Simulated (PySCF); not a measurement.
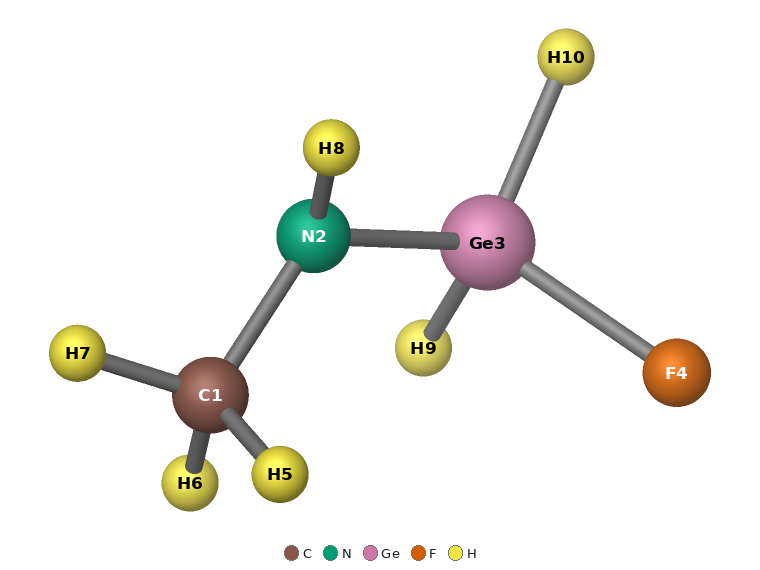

The computed structure is the end point of a GFN2-xTB optimisation. No frequency run is at hand to confirm it as a minimum. Properties computed with delta-SCF UKS SCAN, pcX-2 on the ionised atom, pcseg-1 elsewhere, spin-free X2C (PySCF 2.14.0).

Give the core-electron binding energies (to vacuum) of C1 1s, N2 1s, F4 1s.

| atom | level | binding energy (eV) |
| --- | --- | --- |
| C1 | 1s | 291.8 |
| N2 | 1s | 404.8 |
| F4 | 1s | 690.5 |

The geometry is semi-empirical. Around Ge such bond lengths and angles can be off by a tenth of an ångström or more and by several degrees, and values that hang on the shape move with them.

Run time: the PySCF run behind this (10 atoms in its input) needed 38 s of wall time on one thread of Arm Neoverse N1, with a peak memory of 0.61 GiB. The host was shared, so the time is rough.
